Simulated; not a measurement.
A series of calculations on C₂H₇B

## 1. Relaxation

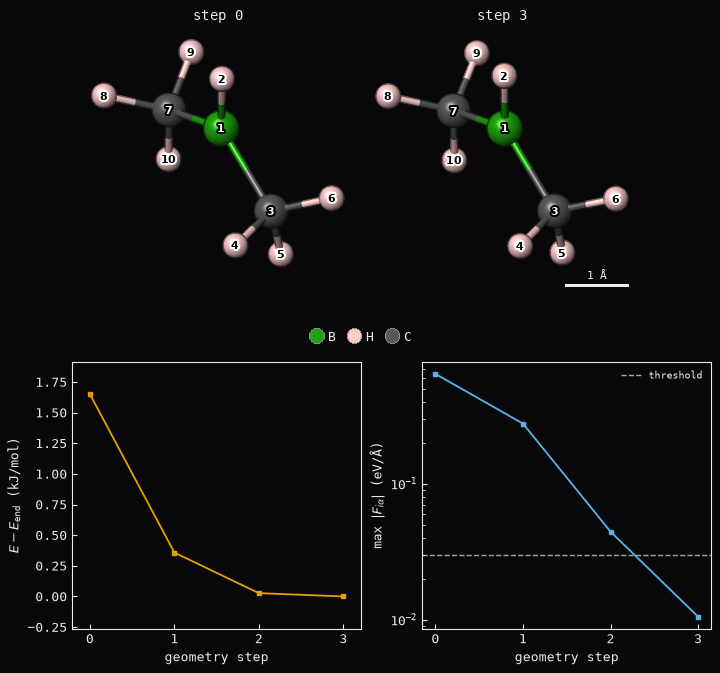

First and last geometry of a relaxation of C$_{2}$H$_{7}$B, with the history of the run. A ball-and-stick model, seen from a free direction.

The run was meant to prepare an end point of a later path (reaction) calculation, from a guessed geometry; whether the relaxed structure still is that end point isn't judged here.

These are results of RKS B3LYP/def2-mTZVP, not measurements.

Input file:
```yaml
crystal:
  periodic: [false, false, false]
  atoms:
    - { symbol: B, position_ang: [0.112461, -0.02028, 0.285874] }
    - { symbol: H, position_ang: [-0.057754, -0.183295, 1.45033] }
    - { symbol: C, position_ang: [1.635134, 0.036456, -0.126967] }
    - { symbol: H, position_ang: [2.044428, -0.976982, -0.005756] }
    - { symbol: H, position_ang: [1.843925, 0.344645, -1.154187] }
    - { symbol: H, position_ang: [2.223696, 0.657711, 0.554009] }
    - { symbol: C, position_ang: [-1.117562, 0.028751, -0.672814] }
    - { symbol: H, position_ang: [-1.731042, -0.871149, -0.537616] }
    - { symbol: H, position_ang: [-1.78618, 0.849821, -0.383273] }
    - { symbol: H, position_ang: [-0.890706, 0.134222, -1.735401] }
basis:
  gaussian: { orbitals: def2-mTZVP }
hamiltonian:
  xc: b3lyp
relax:
  f_tol: 0.03
  max_steps: 50
output:
  orbitals: {}
```

Launched with:
```bash
dft run input.yaml --threads 1 --pin off --max-ram 2048MiB --backend cpu --events-out ev --progress --plain --runs-dir out
```

> Read the history and describe the run.

It converged. The largest moves after the best rigid fit, 0.056 Å, are those of H2 and H5. By element the largest moves are H 0.056 Å, B 0.032 Å, C 0.022 Å. Among the contacts that change: B1–C3 1.579 → 1.563 Å, B1–H2 1.188 → 1.200 Å. Among the angles between lasting bonds that change: H2–B1–C3 113.5° → 117.7°, H2–B1–C7 119.6° → 117.5°. The energy falls by 1.65 kJ/mol in 3 geometry steps. Largest force component: 0.64 eV/Å at the start, 0.011 eV/Å at the end. Cost: 14 s on 1 thread of Arm Neoverse V1 (shared host), peak memory 0.13 GiB.

| step | E − E(0), kJ/mol | largest force component, eV/Å |
| --- | --- | --- |
| 0 | 0.00 | 0.6418 |
| 1 | -1.29 | 0.2763 |
| 2 | -1.62 | 0.0444 |
| 3 | -1.65 | 0.0105 |

## 2. Relaxation

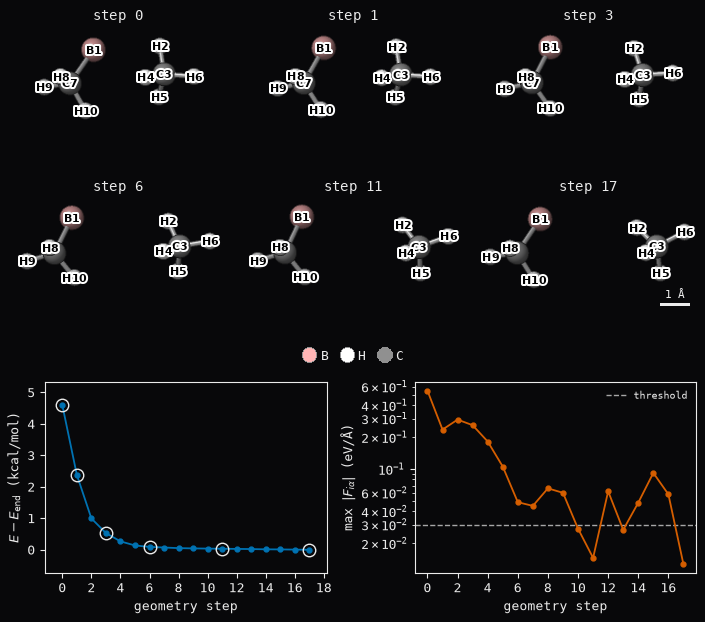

Frames of a relaxation of C₂H₇B, marked on the history of the run. A ball-and-stick model, seen at a tilt.

The run was meant to prepare an end point of a later path (reaction) calculation, from a guessed geometry; whether the relaxed structure still is that end point isn't judged here.

These are results of an electronic-structure code, RKS B3LYP/def2-mTZVP, not measurements.

The input:
```yaml
crystal:
  periodic: [false, false, false]
  atoms:
    - { symbol: B, position_ang: [-0.959126, 0.387044, 0.641964] }
    - { symbol: H, position_ang: [1.352852, 0.193913, 1.228947] }
    - { symbol: C, position_ang: [1.80667, 0.009386, 0.24647] }
    - { symbol: H, position_ang: [1.396892, -0.899546, -0.193582] }
    - { symbol: H, position_ang: [1.62387, 0.859932, -0.408622] }
    - { symbol: H, position_ang: [2.884733, -0.11639, 0.363992] }
    - { symbol: C, position_ang: [-1.360637, -0.027715, -0.78737] }
    - { symbol: H, position_ang: [-1.489722, -1.118589, -0.844767] }
    - { symbol: H, position_ang: [-2.333007, 0.434541, -1.013767] }
    - { symbol: H, position_ang: [-0.646127, 0.277324, -1.559064] }
basis:
  gaussian: { orbitals: def2-mTZVP }
hamiltonian:
  xc: b3lyp
relax:
  f_tol: 0.03
  max_steps: 50
```

Launched with:
```bash
dft run input.yaml --threads 1 --pin off --max-ram 2048MiB --backend cpu --events-out ev --progress --plain --runs-dir out
```

> Describe the path.

The largest move after the best rigid fit is that of H5, 1.16 Å. By element the largest moves are H 1.16 Å, B 0.83 Å, C 0.82 Å. Among the contacts that change: B1–C7 1.542 → 1.533 Å, H2–C3 1.098 → 1.090 Å. Among the angles between lasting bonds that change: B1–C7–H10 114.1° → 110.6°, B1–C7–H9 107.9° → 110.8°. The energy falls by 4.60 kcal/mol in 17 geometry steps. The largest force component goes from 0.55 to 0.013 eV/Å. The forces were under the threshold at step 10 (counted from 0), but the run went on from there. From step 0 to 1: B1 moves most (0.19 Å), energy −2.22 kcal/mol. From step 1 to 3: H5 moves most (0.33 Å), energy −1.85 kcal/mol. From step 3 to 6: H atoms move most (0.32 Å), energy −0.44 kcal/mol. From step 6 to 11: H5 moves most (0.29 Å), energy −0.06 kcal/mol. From step 11 to 17: H10 moves most (0.22 Å), energy −0.03 kcal/mol.

```json
{"step": "0", "E − E(0), kcal/mol": "0.00", "largest force component, eV/Å": "0.5504"}
{"step": "1", "E − E(0), kcal/mol": "-2.22", "largest force component, eV/Å": "0.2362"}
{"step": "2", "E − E(0), kcal/mol": "-3.60", "largest force component, eV/Å": "0.2935"}
{"step": "3", "E − E(0), kcal/mol": "-4.06", "largest force component, eV/Å": "0.2600"}
{"step": "4", "E − E(0), kcal/mol": "-4.33", "largest force component, eV/Å": "0.1824"}
{"step": "5", "E − E(0), kcal/mol": "-4.46", "largest force component, eV/Å": "0.1059"}
{"step": "6", "E − E(0), kcal/mol": "-4.50", "largest force component, eV/Å": "0.0488"}
{"step": "7", "E − E(0), kcal/mol": "-4.52", "largest force component, eV/Å": "0.0451"}
{"step": "8", "E − E(0), kcal/mol": "-4.54", "largest force component, eV/Å": "0.0660"}
{"step": "9", "E − E(0), kcal/mol": "-4.55", "largest force component, eV/Å": "0.0598"}
{"step": "10", "E − E(0), kcal/mol": "-4.56", "largest force component, eV/Å": "0.0274"}
{"step": "11", "E − E(0), kcal/mol": "-4.56", "largest force component, eV/Å": "0.0146"}
{"step": "12", "E − E(0), kcal/mol": "-4.57", "largest force component, eV/Å": "0.0618"}
{"step": "13", "E − E(0), kcal/mol": "-4.57", "largest force component, eV/Å": "0.0268"}
{"step": "14", "E − E(0), kcal/mol": "-4.58", "largest force component, eV/Å": "0.0483"}
{"step": "15", "E − E(0), kcal/mol": "-4.58", "largest force component, eV/Å": "0.0923"}
{"step": "16", "E − E(0), kcal/mol": "-4.59", "largest force component, eV/Å": "0.0579"}
{"step": "17", "E − E(0), kcal/mol": "-4.60", "largest force component, eV/Å": "0.0127"}
```

Limits of the set-up: the start holds two separate molecules, 2.4 Å apart at their closest, whose relative position is a soft coordinate and is computed without a dispersion correction.

## 3. Path

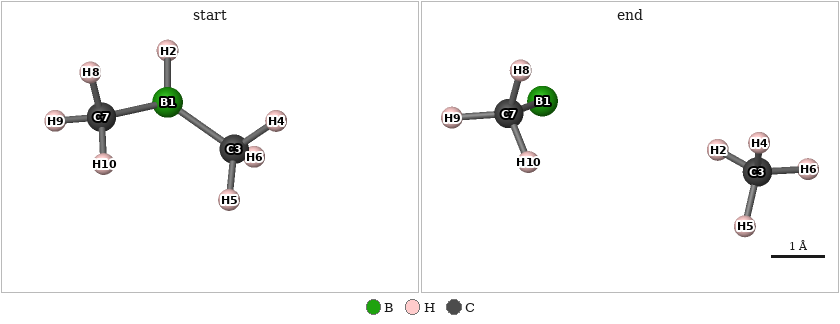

The two relaxed end points of a path for C$_{2}$H$_{7}$B. A ball-and-stick model, seen at a tilt.

Computed with an electronic-structure code, RKS B3LYP/def2-mTZVP.

Run with 7 movable images; climbing image; force threshold 0.05 eV/Å; iteration limit 60.

Start:
```xyz
10

B     0.1240   -0.0413    0.3077
H    -0.1067   -0.1883    1.4758
C     1.6217    0.0337   -0.1331
H     2.0587   -0.9694   -0.0111
H     1.7908    0.3359   -1.1687
H     2.2184    0.6726    0.5262
C    -1.0971    0.0261   -0.6660
H    -1.7276   -0.8653   -0.5525
H    -1.7557    0.8573   -0.3807
H    -0.8500    0.1386   -1.7235
```

End:
```xyz
10

B    -1.7243    0.5804    0.5435
H     1.7432    0.2901    0.8171
C     2.6255   -0.0441    0.2721
H     2.4726   -1.0629   -0.0831
H     2.8011    0.6146   -0.5780
H     3.4911   -0.0187    0.9335
C    -2.1944    0.0173   -0.8020
H    -2.2748   -1.0768   -0.7580
H    -3.1783    0.4233   -1.0717
H    -1.4853    0.2767   -1.5991
```

Question: Predict the minimum-energy path and its barrier.

Answer: The highest point, image 3, lies 4.24 eV above the start and 1.02 eV above the end; the end is at +3.21 eV relative to the start. Breaking: B1–C3 (1.56 → 2.16 at the top → 4.40 Å), B1–H2 (1.20 → 1.27 at the top → 3.49 Å). Forming: H2–C3 (2.37 → 1.41 at the top → 1.09 Å). The band converged in 22 iterations. The largest component of the band force went from 6.5 to 0.017 eV/Å. The climbing image converged on the top of the path. Its vibrational analysis gives one imaginary mode (1221i cm⁻¹), as a transition state must have.

Energies of the converged images:

| image | path (Å) | E (eV) |
| --- | --- | --- |
| 0 | 0.00 | 0.000 |
| 1 | 0.97 | 0.014 |
| 2 | 1.94 | 0.463 |
| 3 | 2.91 | 4.236 |
| 4 | 3.75 | 3.417 |
| 5 | 4.59 | 3.243 |
| 6 | 5.42 | 3.219 |
| 7 | 6.26 | 3.216 |
| 8 | 7.09 | 3.214 |

The geometry at the top of the path:

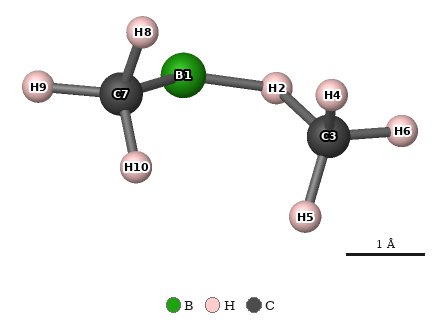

The run took 6.6 min on 1 thread of Arm Neoverse V1 (shared host), peak memory 0.16 GiB.
